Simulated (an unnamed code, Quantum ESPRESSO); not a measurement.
# honeycomb SbBi, 1 layer: biaxial strain by an ASE script, part 2 of 2

How do the band edges of honeycomb SbBi, 1 layer move against the vacuum when the sheet is stretched?

Quantum ESPRESSO 7.5; plane-wave DFT, PBE, GBRV ultrasoft pseudopotentials; geometry by the unnamed code with PAW datasets.

So far: Starting point; Relaxation with the unnamed code.

**3. Running the series**

Under ESM bc1 levels count from the vacuum, or from the mean of the two vacuum levels where the sheet has a dipole, so band edges at unlike strains can be compared.

Level of this step: plane-wave DFT, PBE, GBRV ultrasoft pseudopotentials (Quantum ESPRESSO 7.5).

Input file run.py:

```python
import json
import numpy as np
from ase import Atoms
from ase.calculators.espresso import Espresso, EspressoProfile

profile = EspressoProfile(command='mpirun -n 2 pw.x -nk 2', pseudo_dir='../pseudo')
pseudopotentials = {'Bi': 'bi_pbe_v1.uspp.F.UPF', 'Sb': 'sb_pbe_v1.4.uspp.F.UPF'}
system = {'ecutwfc': 40, 'ecutrho': 200, 'occupations': 'smearing', 'smearing': 'fd', 'degauss': 0.002}


def calculator(name, kpts, **extra):
    data = dict(control=dict(tprnfor=True, verbosity='high', disk_io='none'),
                system=system | extra,
                electrons=dict(conv_thr=1e-09, mixing_beta=0.4, mixing_mode='plain',
                               electron_maxstep=100))
    return Espresso(profile=profile, directory=name, pseudopotentials=pseudopotentials, kpts=kpts, input_data=data)


def centre(atoms):
    z = atoms.positions[:, 2]
    atoms.positions[:, 2] -= (z.max() + z.min()) / 2  # ESM wants the slab about z = 0
    return atoms

sheet = Atoms(
    ['Bi', 'Sb'],
    scaled_positions=[
        [0.6666666667, 0.3333333333, 0.4498437993],
        [0.3333333333, 0.6666666667, 0.5501562007]],
    cell=[
        [4.246067354950, 0.000000000000, 0.000000000000],
        [-2.123033677475, 3.677202195567, 0.000000000000],
        [0.000000000000, 0.000000000000, 16.690000000000]],
    pbc=True)

rows = []
for strain in [-0.03, -0.015, 0.0, 0.015, 0.03]:
    atoms = sheet.copy()
    atoms.set_cell(sheet.cell.array * [[1 + strain], [1 + strain], [1]], scale_atoms=True)
    atoms = centre(atoms)
    atoms.calc = calculator(f's{strain:+.3f}', (12, 12, 1), assume_isolated='esm', esm_bc='bc1', nbnd=19)
    energy = atoms.get_potential_energy()
    levels = np.array([atoms.calc.get_eigenvalues(kpt=i) for i in range(len(atoms.calc.get_ibz_k_points()))])
    top, bottom = levels[:, 14].max(), levels[:, 15].min()
    direct = (levels[:, 15] - levels[:, 14]).min()
    rows.append([strain, energy, top, bottom, direct])
    print(f'strain {strain:+.3f}: E = {energy:.5f} eV, valence top {top:.3f}, conduction bottom {bottom:.3f}, '
          f'gap {bottom - top:.3f}, least direct gap {direct:.3f} eV')

x, energy, top, bottom, direct = np.array(rows).T
area = np.linalg.norm(np.cross(*sheet.cell[:2]))
stiffness = np.polyfit(x, energy, 2)[0] / area * 16.0218  # C11 + C12, heights clamped
print(f'valence and conduction edges move by {np.polyfit(x, top, 1)[0]:.2f} and {np.polyfit(x, bottom, 1)[0]:.2f} eV per unit biaxial strain')
print(f'C11 + C12 with clamped heights: {stiffness:.1f} N/m')
json.dump(dict(rows=rows, stiffness=stiffness), open('result.json', 'w'))
```

Started as:

```console
> OMP_NUM_THREADS=1 python run.py
```

Log:

```text
strain -0.030: E = -5036.90575 eV, valence top -4.344, conduction bottom -3.358, gap 0.986, least direct gap 1.082 eV
strain -0.015: E = -5036.93623 eV, valence top -4.449, conduction bottom -3.429, gap 1.020, least direct gap 1.020 eV
strain +0.000: E = -5036.94459 eV, valence top -4.542, conduction bottom -3.578, gap 0.964, least direct gap 0.964 eV
strain +0.015: E = -5036.93345 eV, valence top -4.624, conduction bottom -3.711, gap 0.913, least direct gap 0.913 eV
strain +0.030: E = -5036.90480 eV, valence top -4.697, conduction bottom -3.829, gap 0.868, least direct gap 0.868 eV
valence and conduction edges move by -5.88 and -8.16 eV per unit biaxial strain
C11 + C12 with clamped heights: 44.9 N/m
```

Hardware: 2 MPI ranks of Intel Xeon Platinum 8488C (Sapphire Rapids), shared host.

The input that ASE wrote for the first run, and its log:

```
&CONTROL
   verbosity        = 'high'
   tprnfor          = .true.
   disk_io          = 'none'
   pseudo_dir       = '../pseudo'
/
&SYSTEM
   nbnd             = 19
   ecutwfc          = 40
   ecutrho          = 200
   occupations      = 'smearing'
   degauss          = 0.002
   smearing         = 'fd'
   assume_isolated  = 'esm'
   esm_bc           = 'bc1'
   ntyp             = 2
   nat              = 2
   ibrav            = 0
/
&ELECTRONS
   electron_maxstep = 100
   conv_thr         = 1e-09
   mixing_mode      = 'plain'
   mixing_beta      = 0.4
/
&IONS
/
&CELL
/
&FCP
/
&RISM
/
ATOMIC_SPECIES
Bi 208.9804 bi_pbe_v1.uspp.F.UPF
Sb 121.76 sb_pbe_v1.4.uspp.F.UPF

K_POINTS automatic
12 12 1  0 0 0

CELL_PARAMETERS angstrom
4.11868533430150 0.00000000000000 0.00000000000000
-2.05934266715075 3.56688612969999 0.00000000000000
0.00000000000000 0.00000000000000 16.69000000000000

ATOMIC_POSITIONS angstrom
Bi 2.0593426674 1.1889620431 -0.8371069897  
Sb -0.0000000002 2.3779240866 0.8371069897
```

```text
Program PWSCF v.7.5 starts
[citation notice left out]

     Parallel version (MPI & OpenMP), running on       2 processor cores
     Number of MPI processes:                 2
     Threads/MPI process:                     1

     MPI processes distributed on     1 nodes
[... 1 line left out ...]

Warning: card &CELL ignored
Warning: card &FCP ignored
Warning: card &RISM ignored

     Current dimensions of program PWSCF are:
     Max number of different atomic species (ntypx) = 10
     Max number of k-points (npk) =  40000
     Max angular momentum in pseudopotentials (lmaxx) =  4
     Message from routine setup:
     using ibrav=0 with symmetry is DISCOURAGED, use correct ibrav instead

     K-points division:     npool     =       2
     Subspace diagonalization in iterative solution of the eigenvalue problem:
     a serial algorithm will be used

     G-vector sticks info
     --------------------
     sticks:   dense  smooth     PW     G-vecs:    dense   smooth      PW
     Sum         847     673    199                79179    56599    9075

     Using Slab Decomposition

     bravais-lattice index     =            0
     lattice parameter (alat)  =       7.7832  a.u.
     unit-cell volume          =    1654.6296 (a.u.)^3
     number of atoms/cell      =            2
     number of atomic types    =            2
     number of electrons       =        30.00
     number of Kohn-Sham states=           19
     kinetic-energy cutoff     =      40.0000  Ry
     charge density cutoff     =     200.0000  Ry
     scf convergence threshold =      1.0E-09
     mixing beta               =       0.4000
     number of iterations used =            8  plain     mixing
     Exchange-correlation=  SLA  PW   PBX  PBC
                           (   1   4   3   4   0   0   0)

     Effective Screening Medium Method
     =================================
     Boundary Conditions: Vacuum-Slab-Vacuum
     total charge in unit cell        =   0.0000
     grid points for fit at edges     =        4

[... 10 lines left out ...]
     PseudoPot. # 1 for Bi read from file:
     ../pseudo/bi_pbe_v1.uspp.F.UPF
     Pseudo is Ultrasoft + core correction, Zval = 15.0
     Generated by new atomic code, or converted to UPF format
     Using radial grid of  899 points,  6 beta functions with:
                l(1) =   0
                l(2) =   0
                l(3) =   1
                l(4) =   1
                l(5) =   2
                l(6) =   2
     Q(r) pseudized with  6 coefficients,  rinner =    1.000   1.000   1.000
                                                       1.000   1.000

     PseudoPot. # 2 for Sb read from file:
     ../pseudo/sb_pbe_v1.4.uspp.F.UPF
     Pseudo is Ultrasoft + core correction, Zval = 15.0
     Generated by new atomic code, or converted to UPF format
     Using radial grid of  891 points,  6 beta functions with:
                l(1) =   0
[... 439 lines left out ...]
     estimated scf accuracy    <          3.6E-09 Ry

     iteration # 19     ecut=    40.00 Ry     beta= 0.40
[... 1 line left out ...]

[... 1 line left out ...]
------------------
[... 1 line left out ...]

     negative rho (up, down):  4.750E-02 0.000E+00

[... 1 line left out ...]

     End of self-consistent calculation

          k = 0.0000 0.0000 0.0000 (  7089 PWs)   bands (ev):

   -32.9920 -32.9920 -32.9523 -32.9523 -32.9348 -26.8989 -26.8989 -26.8524
   -26.8524 -26.8461 -16.7681 -11.7052  -5.3030  -4.3440  -4.3440  -3.2618
    -1.5849  -1.5848  -0.6983

     occupation numbers
     1.0000   1.0000   1.0000   1.0000   1.0000   1.0000   1.0000   1.0000
     1.0000   1.0000   1.0000   1.0000   1.0000   1.0000   1.0000   0.0000
     0.0000   0.0000   0.0000

[... 144 lines left out ...]

     the Fermi energy is    -3.8676 ev

!    total energy              =    -370.20577678 Ry
     estimated scf accuracy    <          1.3E-10 Ry
     smearing contrib. (-TS)   =      -0.00000000 Ry
     internal energy E=F+TS    =    -370.20577678 Ry

     The total energy is F=E-TS. E is the sum of the following terms:
     one-electron contribution =     317.22291591 Ry
     hartree contribution      =    -156.50665815 Ry
     xc contribution           =    -108.65368937 Ry
     ewald contribution        =    -422.26834517 Ry

     convergence has been achieved in  19 iterations

     negative rho (up, down):  4.750E-02 0.000E+00

     Forces acting on atoms (cartesian axes, Ry/au):

     atom    1 type  1   force =     0.00000000    0.00000000   -0.01866223
     atom    2 type  2   force =     0.00000000    0.00000000    0.01870409
     The non-local contrib.  to forces
     atom    1 type  1   force =     0.00000000   -0.00000000    0.46650191
     atom    2 type  2   force =     0.00000000    0.00000000   -0.49393164
     The ionic contribution  to forces
     atom    1 type  1   force =    -0.00000000    0.00000000  -46.85436666
     atom    2 type  2   force =     0.00000000   -0.00000000   46.85436666
     The local contribution  to forces
     atom    1 type  1   force =    -0.00000004    0.00000002   46.37403700
     atom    2 type  2   force =     0.00000004   -0.00000003  -46.33964588
     The core correction contribution to forces
     atom    1 type  1   force =    -0.00000000    0.00000000   -0.00478874
     atom    2 type  2   force =     0.00000000   -0.00000000   -0.00216110
     The Hubbard contrib.    to forces
     atom    1 type  1   force =     0.00000000    0.00000000    0.00000000
     atom    2 type  2   force =     0.00000000    0.00000000    0.00000000
     The SCF correction term to forces
     atom    1 type  1   force =    -0.00000000    0.00000000   -0.00004573
     atom    2 type  2   force =     0.00000000   -0.00000000    0.00007605

     Total force =     0.026422     Total SCF correction =     0.000089
     Message from routine punch:
     Nothing written, as per user request (disk_io='none')

[... 1 line left out ...]

[... 1 line left out ...]

[... 1 line left out ...]

[... 3 lines left out ...]

[... 1 line left out ...]

[... 2 lines left out ...]

[... 1 line left out ...]

[... 1 line left out ...]

=------------------------------------------------------------------------------=
   JOB DONE.
=------------------------------------------------------------------------------=
```

Read from the output:

```
biaxial stiffness : 44.88 N/m
```

Band edge from the vacuum level against biaxial strain:

```
biaxial strain (%)  valence top (eV)  conduction bottom (eV)
             -3.00             -4.34                   -3.36
             -1.50             -4.45                   -3.43
              0.00             -4.54                   -3.58
              1.50             -4.62                   -3.71
              3.00             -4.70                   -3.83
```

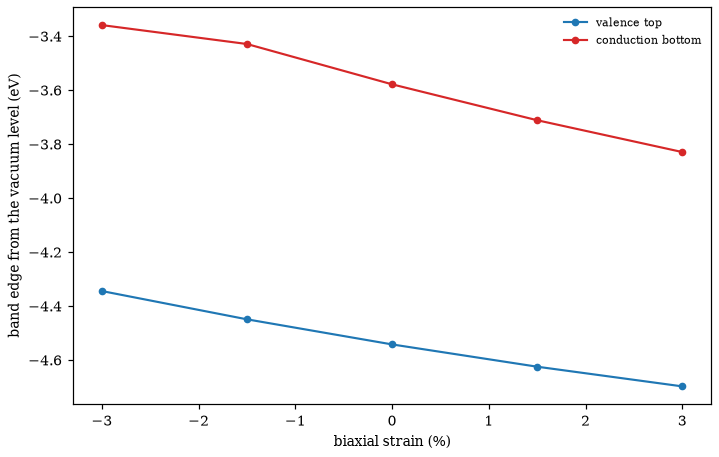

Band edge from the vacuum level, plotted against biaxial strain.

Table of gap by biaxial strain:

```
biaxial strain (%)  on the mesh (eV)  least direct (eV)
             -3.00             0.986               1.08
             -1.50              1.02               1.02
              0.00             0.964              0.964
              1.50             0.913              0.913
              3.00             0.868              0.868
```

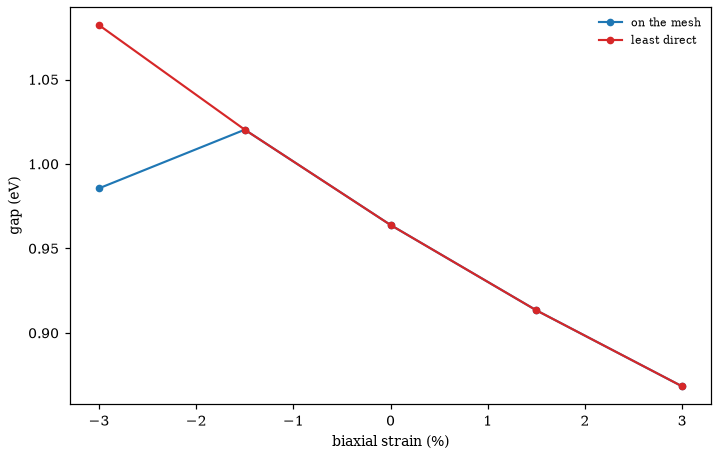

Gap against biaxial strain.

Table of energy over the lowest by biaxial strain:

```
biaxial strain (%)  energy over the lowest (meV)
             -3.00                          38.8
             -1.50                          8.35
              0.00                             0
              1.50                          11.1
              3.00                          39.8
```

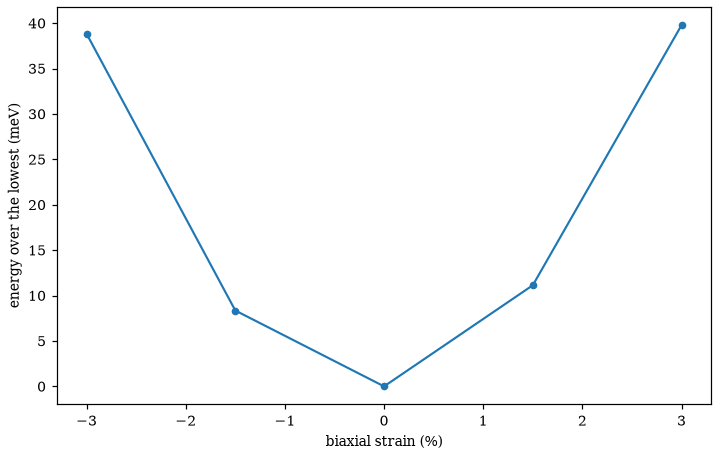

Energy over the lowest against biaxial strain.

**4. The script: vdW-DF-cx, GBRV ultrasoft**

Level of this step: plane-wave DFT, vdW-DF-cx, GBRV ultrasoft pseudopotentials made under PBE (Quantum ESPRESSO 7.5). input_dft overrides the functional of the files.

run.py is the input of step 3 with these lines changed:

```diff
@@ -7,3 +7,3 @@
 pseudopotentials = {'Bi': 'bi_pbe_v1.uspp.F.UPF', 'Sb': 'sb_pbe_v1.4.uspp.F.UPF'}
-system = {'ecutwfc': 40, 'ecutrho': 200, 'occupations': 'smearing', 'smearing': 'fd', 'degauss': 0.002}
+system = {'ecutwfc': 40, 'ecutrho': 200, 'input_dft': 'vdw-df-cx', 'occupations': 'smearing', 'smearing': 'fd', 'degauss': 0.002}
```

Started as:

```console
> OMP_NUM_THREADS=1 python run.py
```

Log:

```text
strain -0.030: E = -5027.75852 eV, valence top -4.480, conduction bottom -3.478, gap 1.002, least direct gap 1.068 eV
strain -0.015: E = -5027.76425 eV, valence top -4.582, conduction bottom -3.573, gap 1.010, least direct gap 1.010 eV
strain +0.000: E = -5027.74907 eV, valence top -4.673, conduction bottom -3.716, gap 0.956, least direct gap 0.956 eV
strain +0.015: E = -5027.71540 eV, valence top -4.753, conduction bottom -3.845, gap 0.908, least direct gap 0.908 eV
strain +0.030: E = -5027.66529 eV, valence top -4.823, conduction bottom -3.959, gap 0.864, least direct gap 0.864 eV
valence and conduction edges move by -5.71 and -8.22 eV per unit biaxial strain
C11 + C12 with clamped heights: 42.4 N/m
```

Numbers from this step:

- biaxial stiffness: 42.40 N/m

Band edge from the vacuum level against biaxial strain:

```
biaxial strain (%)  valence top (eV)  conduction bottom (eV)
             -3.00             -4.48                   -3.48
             -1.50             -4.58                   -3.57
              0.00             -4.67                   -3.72
              1.50             -4.75                   -3.85
              3.00             -4.82                   -3.96
```

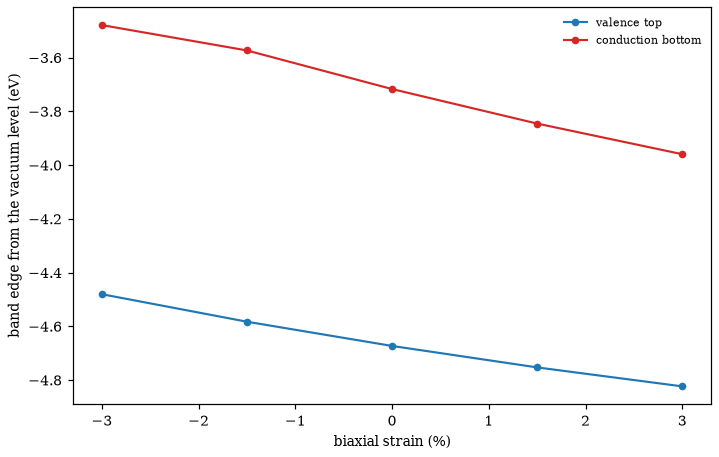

Band edge from the vacuum level against biaxial strain.

Table of gap by biaxial strain:

```
biaxial strain (%)  on the mesh (eV)  least direct (eV)
             -3.00              1.00               1.07
             -1.50              1.01               1.01
              0.00             0.956              0.956
              1.50             0.908              0.908
              3.00             0.864              0.864
```

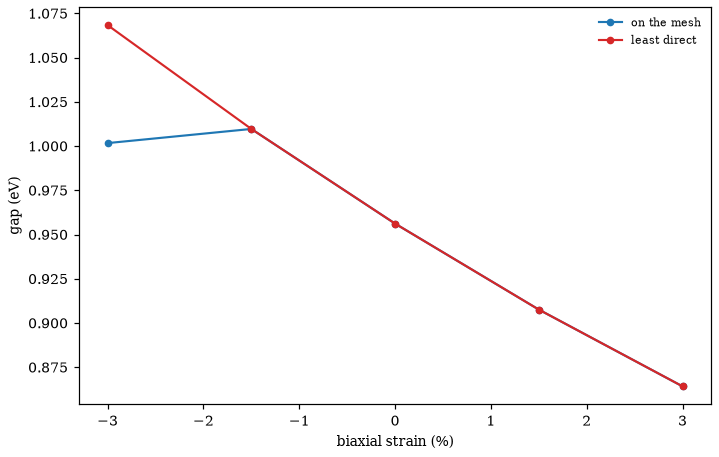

Gap, plotted against biaxial strain.

Table of energy over the lowest by biaxial strain:

```
biaxial strain (%)  energy over the lowest (meV)
             -3.00                          5.73
             -1.50                             0
              0.00                          15.2
              1.50                          48.9
              3.00                          99.0
```

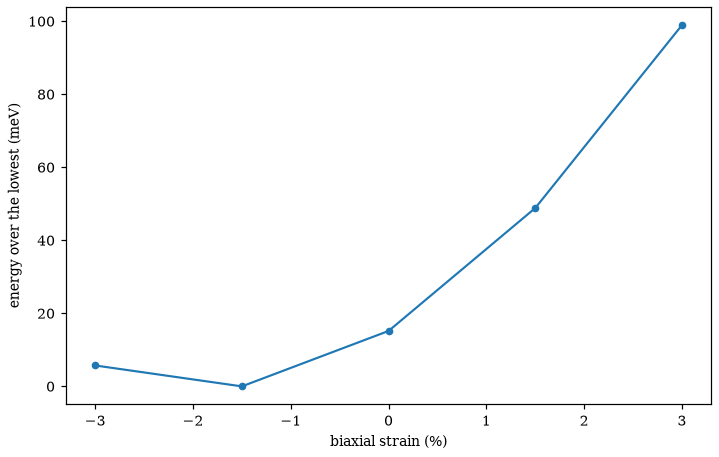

Energy over the lowest, plotted against biaxial strain.

**5. Worked from the printed numbers**

Under equal strain ε in the plane, E = A (C11 + C12) ε². From the points at ±1.5 %: d²E/dε² = (8.35 + 11.14 − 2 × 0.00) meV / 0.015² = 87 eV, and 87/(2 × 15.614 Å²) × 16.02 = 44 N/m.

**6. Summary of results**

| Item | Value |
| --- | --- |
| C11 + C12, heights clamped, PBE, GBRV ultrasoft | 45 N/m |
| gap on the mesh at zero strain, PBE, GBRV ultrasoft | 0.96 eV |
| valence top below the mean of the two vacuum levels at zero strain, PBE, GBRV ultrasoft | 4.54 eV |
| shift of the valence top per unit biaxial strain, PBE, GBRV ultrasoft | -5.9 eV |
| C11 + C12, heights clamped, vdW-DF-cx, GBRV ultrasoft (made under PBE) | 42 N/m |
| gap on the mesh at zero strain, vdW-DF-cx, GBRV ultrasoft (made under PBE) | 0.96 eV |
| valence top below the mean of the two vacuum levels at zero strain, vdW-DF-cx, GBRV ultrasoft (made under PBE) | 4.67 eV |
| shift of the valence top per unit biaxial strain, vdW-DF-cx, GBRV ultrasoft (made under PBE) | -5.7 eV |

The sheet's biaxial stiffness comes to 45 N/m and its gap at zero strain to 0.96 eV (PBE, GBRV ultrasoft). From −3 % to +3 % the gap on the mesh goes from 0.99 to 0.87 eV, through a peak of 1.02 eV; it is direct at some strains and indirect at others. The conduction bottom bends along the series, so the script's straight-line slope describes it poorly. Heights are clamped under strain, which makes a sheet with several atomic planes too stiff. Zero strain is the PBE cell; under vdW-DF-cx the energy is lowest near -1.9 %, so its stiffness is taken away from its own minimum. Semilocal gaps are too small. The sheet carries a dipole, so the two faces have unlike vacuum levels and the zero lies between them. Spin-orbit coupling is left out; depending on the atoms that carry the levels of interest, it can split and shift them by tenths of an eV to an eV or more.

[Logs are printed without paths, hosts, clocks, repeated set-up lines and the standing remarks that a program may print on its own settings, such as how far it seeks lower states.]

[Hosts, paths, dates, database ids (printed as entryN), source tags and the programs' standing remarks are cut or masked in the printed files.]

[Maps of the electrostatic potential energy from the unnamed code leave out the sawtooth potential of an applied field or a dipole correction, so their vacuum need not be flat; planar profiles and work functions include it.]
